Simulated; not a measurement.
**Decaying states in the gap of K2CdI4**

A new crystal, K2CdI4: structure, gap and complex bands. It is built by putting K for Rb, I for Cl in the Rb2CdCl4 structure of space group I4/mmm, with the volume rescaled by atomic radii. The parent structure comes from the Materials Project.

Calculated with an electronic-structure code; LDA DFT, plane waves, PAW files, in the first sound run; inputs show where later runs differ.

The structure was built from a prototype and need not be the compound's stable phase.

## Step 1: The structure

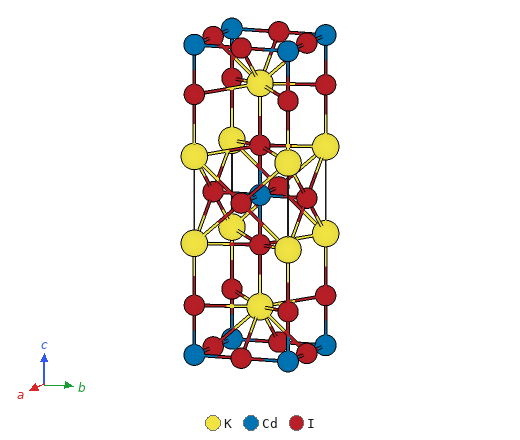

The starting structure, seen slightly off an axis (potassium yellow, cadmium blue, iodine red). This picture shows the conventional cell, with its axes. Some periodic images of atoms are drawn too.

## Step 2: Cell and atoms at rest

The substituted atoms don't fit the parent's cell, so cell and atoms relax together. A small smearing keeps the run stable in case the gap closes on the way.

input.yaml

```yaml
crystal:
  lattice:
    - [-2.7457659397, 2.7457659397, 8.5666305199]
    - [2.7457659397, -2.7457659397, 8.5666305199]
    - [2.7457659397, 2.7457659397, -8.5666305199]
  atoms:
    - { symbol: K, position: [0.36003152, 0.36003152, 0.0] }
    - { symbol: K, position: [0.63996848, 0.63996848, 0.0] }
    - { symbol: Cd, position: [0.0, 0.0, 0.0] }
    - { symbol: I, position: [0.0, 0.5, 0.5] }
    - { symbol: I, position: [0.5, 0.0, 0.5] }
    - { symbol: I, position: [0.16031631, 0.16031631, 0.0] }
    - { symbol: I, position: [0.83968369, 0.83968369, 0.0] }
kpoints:
  mp_grid: { grid: [6, 6, 6] }
scf:
  occupations: { method: gaussian, width: 0.03 }
hamiltonian:
  xc: lda
output:
  forces: true
  stress: true
relax:
  f_tol: 0.02
  max_steps: 60
  cell: {}
```

The run is started by

```bash
$ dft run input.yaml --threads 2 --pin off --max-ram 4096MiB --backend cpu --events-out ev --progress --plain --runs-dir out
```

Numbers of over 12 decimals in the logs are rounded to 6 here.

The log of the run:

```text
basis.fft_grid_basis auto: the FFT boxes are laid along the combinations [[1, 0, 1], [0, 1, 1], [0, 0, 1]] of the cell's own vectors, 5.492, 5.492 and 9.406 Å long. The dense box has 40×40×64 points. Along the cell's own vectors, as sized, it would have 64×64×64, 2.56 times as many. Of the 16 symmetry operations that the crystal satisfies within crystal.symmetry.tolerance (time reversal apart; of a slab, those that k [...]
Engine: dft, aarch64-unknown-linux-gnu
Pseudopotentials: kind: paw
Pseudopotential: K, paw, valence charge 9, recommended cutoff 420 eV (normal), K.paw
Pseudopotential: Cd, paw, valence charge 20, recommended cutoff 420 eV (normal), Cd.paw
Pseudopotential: I, paw, valence charge 17, recommended cutoff 420 eV (normal), I.paw
Functional definition: SPW92
  exchange = slater_x
  correlation = pw_c
Crystal: 7 atoms, lattice volume = 258.343 Å³
Basis set: ecut = 420 eV, 5061 PW (Γ), FFT grids on a1+a3, a2+a3, a3
Bands: 64, of which v1, the nominal top of the filled ones, is band 53 counted from 1 (52 counted from 0)
Symmetry: 16 space group operations
Space group: I4/mmm (ITA 139), of the structure as read, at distance tolerance 6.4e-5 Å
k-points: 30 of 216
Non-local potential: K, projectors of the file, l = 0: 3, l = 1: 2, l = 2: 2
Non-local potential: Cd, projectors of the file, l = 0: 3, l = 1: 2, l = 2: 2, l = 3: 1
Non-local potential: I, projectors of the file, l = 0: 2, l = 1: 2, l = 2: 2, l = 3: 2
PAW form: soft (Blöchl's): semilocal exchange-correlation on the pseudo side does not see the compensation charge
PAW frozen core: K, regenerated for the run's functional, and the local potential with it (the file was generated under x = pbe(κ = 0.804, μ = 0.219515), c = pbe(β = 0.066725))
PAW frozen core: Cd, regenerated for the run's functional, and the local potential with it (the file was generated under x = pbe(κ = 0.804, μ = 0.219515), c = pbe(β = 0.066725))
PAW frozen core: I, regenerated for the run's functional, and the local potential with it (the file was generated under x = pbe(κ = 0.804, μ = 0.219515), c = pbe(β = 0.066725))
PAW one-centre angular grid: K, 110 points (default); XC on 64 Gauss nodes
PAW one-centre angular grid: Cd, 590 points (default); XC on 64 Gauss nodes
PAW one-centre angular grid: I, 590 points (default); XC on 64 Gauss nodes
Initial density: superposition of atomic densities (neutral atoms: chi_scale 0, normalization atom), corrected by the library's trained network
Initial wavefunctions: pseudopotential atomic-orbital guess
Functional: x = slater, c = lda
SCF iter   1: F=—  HF=-40540.450364 eV  |F-HF|=—  |Δ(HF+E_count)|=         —  Δρ=5.21e-3  dr2=3.54e-2  ethr=1.77e-3  ⟨swp⟩=9.4  Hψ=8906  notcnv=0  defer=28
preconditioner: auto → Resta (q_TF=auto, 2.352 Å⁻¹)  ε∞=2.9  [insulator: Δε(μ)=1.440 eV  Ē_g=12.419 eV  σ=0.030 eV  W_gap=1.00  n_scr=54 (ndim 8)  ℏωp=17.0 eV  f_vac=0.164  D(μ)=0.00/eV (n_scr^D=0)  ε∞_Penn≈2.9]
SCF iter   2: F=—  HF=-40540.443394 eV  |F-HF|=—  |Δ(HF+E_count)|=   6.97e-3  Δρ=2.49e-3  dr2=9.14e-3  ethr=3.34e-5  ⟨swp⟩=2.6  Hψ=3991  notcnv=0  defer=148
SCF iter   3: F=—  HF=-40540.442047 eV  |F-HF|=—  |Δ(HF+E_count)|=   1.35e-3  Δρ=7.66e-4  dr2=1.30e-3  ethr=8.62e-6  ⟨swp⟩=2.0  Hψ=2223  notcnv=0  defer=148
SCF iter   4: F=—  HF=-40540.441926 eV  |F-HF|=—  |Δ(HF+E_count)|=   1.21e-4  Δρ=1.38e-4  dr2=1.04e-4  ethr=1.23e-6  ⟨swp⟩=2.0  Hψ=2262  notcnv=0  defer=148
SCF iter   5: F=—  HF=-40540.441936 eV  |F-HF|=—  |Δ(HF+E_count)|=   9.70e-6  Δρ=4.08e-5  dr2=6.34e-6  ethr=9.80e-8  ⟨swp⟩=2.0  Hψ=2072  notcnv=0  defer=148
SCF iter   6: F=—  HF=-40540.441971 eV  |F-HF|=—  |Δ(HF+E_count)|=   3.53e-5  Δρ=1.21e-5  dr2=5.02e-7  ethr=5.98e-9  ⟨swp⟩=2.0  Hψ=2352  notcnv=0  defer=148
SCF iter   7: F=-40540.441971 eV  HF=-40540.441971 eV  |F-HF|=1.05e-8  |Δ(HF+E_count)|=   2.75e-7  Δρ=2.88e-6  dr2=2.83e-8  ethr=9.43e-11  ⟨swp⟩=5.0  Hψ=6857  notcnv=0
SCF 1 converged in 7 iterations: F = -40540.441971 eV  dr2 = 2.83e-8
  greatest PAW one-centre occupation: 1.000 electrons in one spin orbital (limit 2), on the Cd atom at site 2 (counted from 0), in its partial waves of l = 0
relax step   1: F+E_penalty+E_count = -40540.44197115 eV  Δ(F+E_penalty+E_count) = +0.000e0 eV  max|allowed force component| = 1.147e0 eV/Å  Δτ_max = 0.0000 Å  P = +3.255 GPa  Ω = 258.343 Å³  (7 SCF iters, dr2 threshold 1.00e-7 eV, accepted)
Crystal: 7 atoms, lattice volume = 278.442 Å³
Basis set: ecut = 420 eV, 5509 PW (Γ), FFT grids on a1+a3, a2+a3, a3
Initial density: handed on by an earlier stage of this run
Initial wavefunctions: those handed on with the density
iter 1 solved again at ethr=1.90e-4 eV; its pass at ethr=3.10e-3 eV (dr2=2.02e-1 eV) is discarded
SCF iter   1: F=—  HF=-40540.881134 eV  |F-HF|=—  |Δ(HF+E_count)|=         —  Δρ=6.37e-3  dr2=2.05e-1  ethr=1.90e-4  ⟨swp⟩=4.1  Hψ=11074  notcnv=0
preconditioner: auto → Resta (q_TF=auto, 2.323 Å⁻¹)  ε∞=2.8  [insulator: Δε(μ)=1.472 eV  Ē_g=12.241 eV  σ=0.030 eV  W_gap=1.00  n_scr=54 (ndim 8)  ℏωp=16.4 eV  f_vac=0.164  D(μ)=0.00/eV (n_scr^D=0)  ε∞_Penn≈2.8]
SCF iter   2: F=—  HF=-40540.821722 eV  |F-HF|=—  |Δ(HF+E_count)|=   5.94e-2  Δρ=2.42e-3  dr2=1.66e-2  ethr=1.90e-4  ⟨swp⟩=4.1  Hψ=3539  notcnv=0
SCF iter   3: F=—  HF=-40540.816540 eV  |F-HF|=—  |Δ(HF+E_count)|=   5.18e-3  Δρ=8.80e-4  dr2=1.97e-3  ethr=1.57e-5  ⟨swp⟩=2.8  Hψ=3126  notcnv=0
SCF iter   4: F=—  HF=-40540.816103 eV  |F-HF|=—  |Δ(HF+E_count)|=   4.36e-4  Δρ=2.09e-4  dr2=1.77e-4  ethr=1.86e-6  ⟨swp⟩=2.0  Hψ=2707  notcnv=0
SCF iter   5: F=—  HF=-40540.816099 eV  |F-HF|=—  |Δ(HF+E_count)|=   4.60e-6  Δρ=6.20e-5  dr2=1.36e-5  ethr=1.67e-7  ⟨swp⟩=2.0  Hψ=3097  notcnv=0
SCF iter   6: F=—  HF=-40540.816102 eV  |F-HF|=—  |Δ(HF+E_count)|=   3.47e-6  Δρ=3.06e-5  dr2=1.97e-6  ethr=1.28e-8  ⟨swp⟩=2.0  Hψ=3480  notcnv=0
SCF iter   7: F=-40540.816102 eV  HF=-40540.816102 eV  |F-HF|=4.29e-8  |Δ(HF+E_count)|=   1.95e-7  Δρ=7.72e-6  dr2=1.92e-7  ethr=6.60e-10  ⟨swp⟩=5.0  Hψ=6608  notcnv=0
SCF 2 converged in 7 iterations: F = -40540.816102 eV  dr2 = 1.92e-7
relax step   2: F+E_penalty+E_count = -40540.81610203 eV  Δ(F+E_penalty+E_count) = -3.741e-1 eV  max|allowed force component| = 8.480e-3 eV/Å  Δτ_max = 0.1545 Å  P = +0.145 GPa  Ω = 278.442 Å³  energy of the carried Pulay correction = -2.795e-3 eV  (7 SCF iters, dr2 threshold 7.00e-7 eV, accepted)
Crystal: 7 atoms, lattice volume = 280.046 Å³
iter 1 solved again at ethr=1.20e-6 eV; its pass at ethr=3.10e-3 eV (dr2=1.27e-3 eV) is discarded
SCF iter   1: F=—  HF=-40540.823458 eV  |F-HF|=—  |Δ(HF+E_count)|=         —  Δρ=4.46e-4  dr2=1.29e-3  ethr=1.20e-6  ⟨swp⟩=3.5  Hψ=10442  notcnv=0
preconditioner: auto → Resta (q_TF=auto, 2.320 Å⁻¹)  ε∞=2.8  [insulator: Δε(μ)=1.462 eV  Ē_g=12.223 eV  σ=0.030 eV  W_gap=1.00  n_scr=62 (ndim 8)  ℏωp=16.3 eV  f_vac=0.167  D(μ)=0.00/eV (n_scr^D=0)  ε∞_Penn≈2.8]
SCF iter   2: F=—  HF=-40540.823094 eV  |F-HF|=—  |Δ(HF+E_count)|=   3.64e-4  Δρ=1.72e-4  dr2=1.46e-4  ethr=1.20e-6  ⟨swp⟩=2.0  Hψ=2729  notcnv=0
SCF iter   3: F=—  HF=-40540.823078 eV  |F-HF|=—  |Δ(HF+E_count)|=   1.57e-5  Δρ=6.28e-5  dr2=1.74e-5  ethr=1.38e-7  ⟨swp⟩=2.0  Hψ=2725  notcnv=0
SCF iter   4: F=—  HF=-40540.823073 eV  |F-HF|=—  |Δ(HF+E_count)|=   4.52e-6  Δρ=1.97e-5  dr2=1.38e-6  ethr=1.64e-8  ⟨swp⟩=2.0  Hψ=2767  notcnv=0
SCF iter   5: F=-40540.823073 eV  HF=-40540.823073 eV  |F-HF|=2.73e-8  |Δ(HF+E_count)|=   2.23e-7  Δρ=5.17e-6  dr2=7.61e-8  ethr=3.40e-10  ⟨swp⟩=5.0  Hψ=6690  notcnv=0
SCF 3 converged in 5 iterations: F = -40540.823073 eV  dr2 = 7.61e-8
relax step   3: F+E_penalty+E_count = -40540.82307316 eV  Δ(F+E_penalty+E_count) = -6.971e-3 eV  max|allowed force component| = 3.348e-2 eV/Å  Δτ_max = 0.0078 Å  P = +0.002 GPa  Ω = 280.046 Å³  energy of the carried Pulay correction = -3.010e-3 eV  (5 SCF iters, dr2 threshold 3.60e-7 eV, accepted)
[...]
relax step   4: F+E_penalty+E_count = -40540.82924919 eV  Δ(F+E_penalty+E_count) = -6.176e-3 eV  max|allowed force component| = 3.988e-2 eV/Å  Δτ_max = 0.0247 Å  P = -0.068 GPa  Ω = 281.036 Å³  energy of the carried Pulay correction = -3.141e-3 eV  (6 SCF iters, dr2 threshold 2.84e-7 eV, accepted)
[...]
relax step   5: F+E_penalty+E_count = -40540.82990324 eV  Δ(F+E_penalty+E_count) = -6.541e-4 eV  max|allowed force component| = 1.053e-2 eV/Å  Δτ_max = 0.0112 Å  P = -0.029 GPa  Ω = 280.880 Å³  energy of the carried Pulay correction = -3.120e-3 eV  (5 SCF iters, dr2 threshold 9.94e-8 eV, accepted)
Initial wavefunctions: pseudopotential atomic-orbital guess (no wavefunctions were taken with the density)
iter 1 solved again at ethr=1.02e-6 eV; its pass at ethr=3.10e-3 eV (dr2=1.08e-3 eV) is discarded
SCF iter   1: F=—  HF=-40540.828753 eV  |F-HF|=—  |Δ(HF+E_count)|=         —  Δρ=9.80e-4  dr2=6.08e-5  ethr=1.02e-6  ⟨swp⟩=5.0  Hψ=14075  notcnv=0
preconditioner: auto → Resta (q_TF=auto, 2.319 Å⁻¹)  ε∞=2.8  [insulator: Δε(μ)=1.516 eV  Ē_g=12.211 eV  σ=0.030 eV  W_gap=1.00  n_scr=62 (ndim 8)  ℏωp=16.3 eV  f_vac=0.172  D(μ)=0.00/eV (n_scr^D=0)  ε∞_Penn≈2.8]
SCF iter   2: F=—  HF=-40540.831548 eV  |F-HF|=—  |Δ(HF+E_count)|=   2.80e-3  Δρ=4.94e-4  dr2=1.54e-5  ethr=5.73e-8  ⟨swp⟩=1.0  Hψ=1940  notcnv=0
SCF iter   3: F=—  HF=-40540.832500 eV  |F-HF|=—  |Δ(HF+E_count)|=   9.51e-4  Δρ=1.08e-5  dr2=6.99e-8  ethr=1.45e-8  ⟨swp⟩=1.3  Hψ=1925  notcnv=0
SCF iter   4: F=—  HF=-40540.832500 eV  |F-HF|=—  |Δ(HF+E_count)|=   4.75e-7  Δρ=9.34e-7  dr2=1.88e-9  ethr=6.59e-11  ⟨swp⟩=2.0  Hψ=3503  notcnv=0
SCF iter   5: F=—  HF=-40540.832500 eV  |F-HF|=—  |Δ(HF+E_count)|=  5.53e-10  Δρ=4.16e-7  dr2=3.50e-10  ethr=1.00e-12  ⟨swp⟩=5.9  Hψ=6901  notcnv=0
SCF iter   6: F=-40540.832500 eV  HF=-40540.832500 eV  |F-HF|=7.28e-12  |Δ(HF+E_count)|=  1.38e-10  Δρ=1.09e-7  dr2=5.33e-11  ethr=1.00e-12  ⟨swp⟩=4.6  Hψ=6154  notcnv=0
SCF 6 converged in 6 iterations: F = -40540.832500 eV  dr2 = 5.33e-11
relax step   6: F+E_penalty+E_count = -40540.83250019 eV  Δ(F+E_penalty+E_count) = -2.597e-3 eV  max|allowed force component| = 1.052e-2 eV/Å  Δτ_max = 0.0000 Å  P = -0.033 GPa  Ω = 280.880 Å³  stress off target by 4.64e-2 GPa  SCF on the basis re-selected at this cell (its energy is not comparable with the rows above)  (6 SCF iters)
basis re-selected at this cell: Δ(F+E_penalty+E_count) = -2.597e-3 eV, ΔP = -0.004 GPa vs the last step (what re-selecting the basis moved, of the pressure what is left beyond the Pulay correction that the steps carried, after the strain that the cell walked since its last selection, with what the two solves' SCF thresholds leave and, on support functions, any second-order correction that the steps lacked; it is no m [...]
SCF converged after 6 iterations
Free energy (F): -40540.832500 eV
Harris-Foulkes:  -40540.832500 eV  (|F-HF|=7.28e-12)
Internal energy: -40540.832500 eV  (E = F + TS)
E sigma→0 (E₀):  -40540.832500 eV
Fermi energy:    4.776680 eV
--- Per-component energies (eV) ---
  E_band       = -2370.047759
  E_kinetic    = 1773.485190
  E_local      = -16024.990806  (includes V_loc(G=0)·N_el)
  E_nonlocal   = -269.559625
  E_hartree    = 7749.542163
  E_xc         = -951.293762
  E_vxc        = -1063.923040  (∫ρ·V_xc dr)
  E_paw        = -24074.311293  (= ΣΔE_a)
  E_vpaw       = -2284.144015  (= ΣTr[D̂ρ^β])
  E_aug_tail   = 0.000177  (compensation charges beyond the density's cutoff)
  E_ewald      = -8748.110973
  E_core_change = 4.406429  (= ΣΔE_core)
  E_smearing   = -0.000000  (= −TS)
  E_closure    = 0.000000  (closes the sum)
  Σ components = -40540.832500   (vs F -40540.832500, Δ=0.00e0)
--- Forces (eV/Å), atoms counted from 1 ---
  atom   1  K      0.00000000     0.00000000    -0.00243636
  atom   2  K      0.00000000    -0.00000000     0.00243636
  atom   3  Cd    -0.00000000     0.00000000     0.00000000
  atom   4  I      0.00000000    -0.00000000     0.00000000
  atom   5  I      0.00000000     0.00000000     0.00000000
  atom   6  I      0.00000000     0.00000000    -0.01051770
  atom   7  I      0.00000000    -0.00000000     0.01051770
  max |Σ_I F_I| component: 3.47e-18 eV/Å
--- Stress (GPa, compression-positive) ---
       -0.026653       0.000000       0.000000
        0.000000      -0.026653      -0.000000
       -0.000000       0.000000      -0.046434
  P = ⅓ Tr σ = -0.0332 GPa (-0.332 kbar)
--- Relaxed structure (5 steps of the walk, 5 accepted, 1 SCFs on fresh bases) ---
  F+E_penalty+E_count = -40540.83250019 eV   max|allowed force component| = 1.052e-2 eV/Å   (the final SCF, on the basis selected at the relaxed cell)
  cell:  # Å, volume = 280.8802 Å³
    - [-2.887707, 2.887707, 8.420830]
    - [2.887707, -2.887707, 8.420830]
    - [2.887707, 2.887707, -8.420830]
  atoms:
    - { symbol: K, position: [0.368288, 0.368288, 0] }
    - { symbol: K, position: [0.631712, 0.631712, 0] }
    - { symbol: Cd, position: [2.133458524347129e-19, 2.1334585243470547e-19, 0] }
    - { symbol: I, position: [2.1334585243471185e-19, 0.5, 0.5] }
    - { symbol: I, position: [0.5, 2.1334585243471243e-19, 0.5] }
    - { symbol: I, position: [0.170360, 0.170360, 0] }
    - { symbol: I, position: [0.829640, 0.829640, 0] }
```

Elapsed: 81 s, on 2 threads of Arm Neoverse V1, shared host; peak memory 0.77 GiB; 2.7 min of CPU time.

Relaxation path:

```tsv
step	energy less that of the first step (eV)	largest force component (eV/Å)	pressure (GPa)	volume (Å³)
1	0.0000	1.1466	3.25	258.34
2	-0.3741	0.0085	0.15	278.44
3	-0.3811	0.0335	0.00	280.05
4	-0.3873	0.0399	-0.07	281.04
5	-0.3879	0.0105	-0.03	280.88
6*	-0.3905	0.0105	-0.03	280.88
```

Relaxation steps marked * repeat the geometry before them on a plane-wave basis chosen anew for their cell, so energy and pressure can jump there.

The run keeps the 16 symmetry operations that it works with, so distortions that break them were not tested.

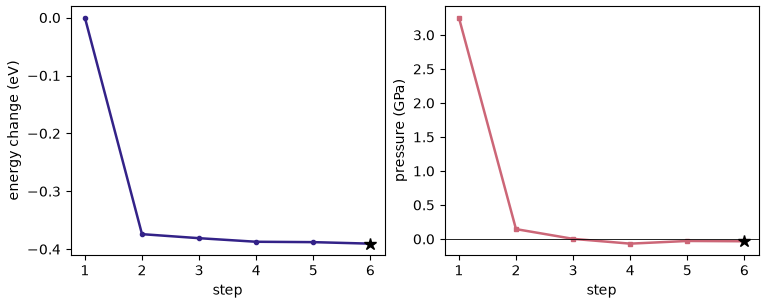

Energy and pressure along the relaxation. Stars mark steps on a basis chosen anew.

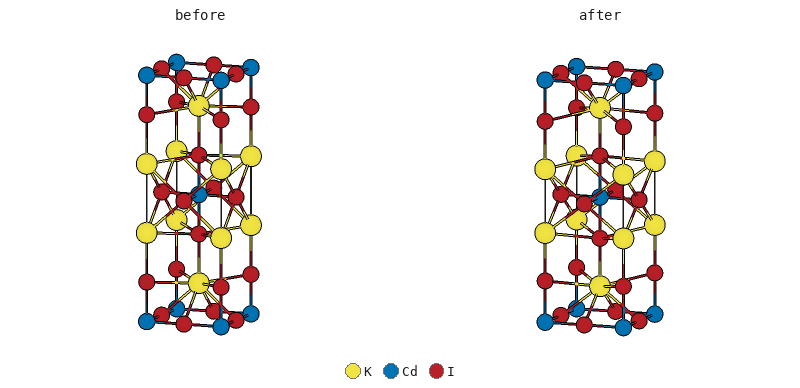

Before and after, at one scale.

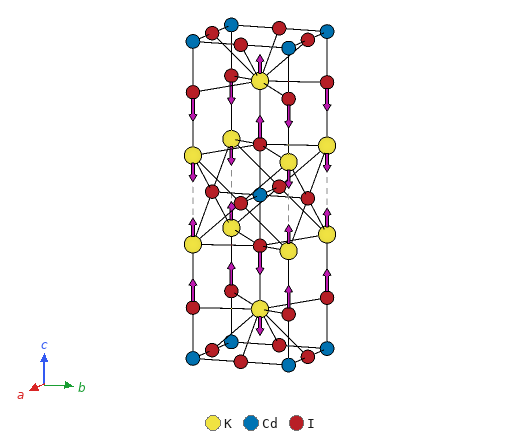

Displacements in the relaxation, exaggerated, measured against the changing cell; the longest in the cell stands for 0.17 Å. Some periodic images of atoms are drawn too.

```tsv
conventional cell, symmetrised	before	after	change
a (Å)	5.492	5.775	+5.2 %
b (Å)	5.492	5.775	+5.2 %
c (Å)	17.133	16.842	-1.7 %
volume (Å³/atom)	36.91	40.13	+8.7 %
```

The atoms that moved most (Å, as changes of fractional coordinates times the final cell):

```tsv
atom	dx	dy	dz	length
I7	0.000	0.000	-0.169	0.169
I6	0.000	0.000	0.169	0.169
K2	0.000	0.000	-0.139	0.139
K1	0.000	0.000	0.139	0.139
```

Numbers from this step:

```
free energy  : -40540.8325 eV
Fermi energy : 4.777 eV
pressure     : -0.03325 GPa
```

The largest force component on a free atom ends at 0.011 eV/Å.

## Step 3: Band edges

The energy window and the wavevectors of the next steps follow from the band edges, so these are searched first, off the mesh as well.

input.yaml

```yaml
crystal:
  lattice:
    - [-2.8877069253, 2.8877069253, 8.4208301833]
    - [2.8877069253, -2.8877069253, 8.4208301833]
    - [2.8877069253, 2.8877069253, -8.4208301833]
  atoms:
    - { symbol: K, position: [0.3682883142, 0.3682883142, 0.0] }
    - { symbol: K, position: [0.6317116858, 0.6317116858, 0.0] }
    - { symbol: Cd, position: [0.0, 0.0, 0.0] }
    - { symbol: I, position: [0.0, 0.5, 0.5] }
    - { symbol: I, position: [0.5, 0.0, 0.5] }
    - { symbol: I, position: [0.1703599833, 0.1703599833, 0.0] }
    - { symbol: I, position: [0.8296400167, 0.8296400167, 0.0] }
kpoints:
  mp_grid: { grid: [6, 6, 6] }
  band_path: { path: [VBM, CBM], npoints: 30 }
scf:
  occupations: { method: fixed }
hamiltonian:
  xc: lda
output:
  eigenvalues: true
  write_potential: true
  write_density: true
  volumetric_format: npy
```

The log of the run:

```text
[...]
Crystal: 7 atoms, lattice volume = 280.880 Å³
Basis set: ecut = 420 eV, 5525 PW (Γ)
Bands: 64, of which v1, the nominal top of the filled ones, is band 53 counted from 1 (52 counted from 0)
Symmetry: 16 space group operations
[...]
k-points: 30 of 216
[...]
SCF iter   1: F=—  HF=-40540.842869 eV  |F-HF|=—  |Δ(HF+E_count)|=         —  Δρ=5.09e-3  dr2=4.09e-2  ethr=1.77e-3  ⟨swp⟩=5.9  Hψ=6224  notcnv=0  defer=251
[...]
SCF iter   7: F=-40540.832501 eV  HF=-40540.832501 eV  |F-HF|=1.93e-9  |Δ(HF+E_count)|=   3.07e-7  Δρ=4.54e-6  dr2=6.66e-8  ethr=9.43e-11  ⟨swp⟩=17.9  Hψ=11104  notcnv=0
SCF 1 converged in 7 iterations: F = -40540.832501 eV  dr2 = 6.66e-8
[...]
NSCF: frozen V_eff on 30 k-points
[...]
SCF converged after 7 iterations
Free energy (F): -40540.832501 eV
[...]
Internal energy: -40540.832501 eV  (E = F + TS)
E sigma→0 (E₀):  -40540.832501 eV
Fermi energy:    4.018579 eV
[...]
--- Band table (eV; the first three rows and the last of 30) ---
  k-point 0: bands = [... 49 lower, 3.0424, 3.4052, 3.6844, 3.6844, 5.5501, 7.4879, 8.4761, 9.2189, ... 7 higher]
  k-point 1: bands = [... 49 lower, 3.3169, 3.3484, 3.4674, 3.6618, 6.0909, 8.0910, 8.8541, 9.1848, ... 7 higher]
  k-point 2: bands = [... 49 lower, 3.4124, 3.4961, 3.6795, 3.7971, 7.1938, 8.6633, 9.2120, 9.3525, ... 7 higher]
  k-point 29: bands = [... 49 lower, 3.3368, 3.3368, 3.4201, 3.4201, 5.5344, 8.1689, 8.6069, 8.8377, ... 7 higher]
```

The job ended after 66 s (2 threads; peak memory 0.79 GiB).

The column dr2 measures how far the density is from self-consistency, as an energy; F and HF (Harris–Foulkes) agree once it is small.

Numbers from this step:

```yaml
fermi_energy: 4.019 eV
gap_on_the_k_mesh: 1.516 eV
gap_on_path: 1.516 eV, by band count; negative where bands overlap
direct_gap_on_path: 2.086 eV
edge_places_on_path: 0, 0.8550 1/A along the path
```

The electronic bands at the labelled points (eV, zero at the Fermi level (highest filled level under fixed occupations); v1 is the highest filled band, c1 the lowest empty one):

```tsv
point	v4	v3	v2	v1	c1	c2	c3	c4
VBM	-0.38	-0.38	-0.14	0.00	4.16	4.22	4.55	4.82
CBM	-0.68	-0.68	-0.60	-0.60	1.52	4.15	4.59	4.82
```

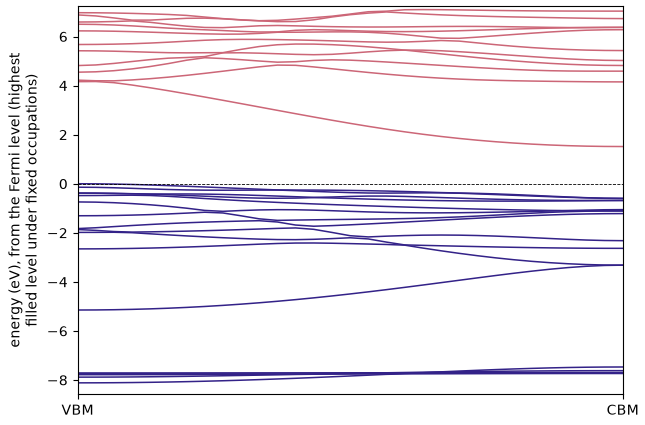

Electronic bands along the path; lines of filled and empty bands in two colours.

The searched edges give 1.52 eV, as on the mesh.

(Continued in part 2 of 2.)

[Logs are printed without paths, hosts, clocks, repeated set-up lines and the standing remarks that a program may print on its own settings, such as how far it seeks lower states.]

[Hosts, paths, dates, database ids (printed as entryN), source tags and the programs' standing remarks are cut or masked in the printed files.]

[New means built here by substitution; the compound itself may be known and measured.]
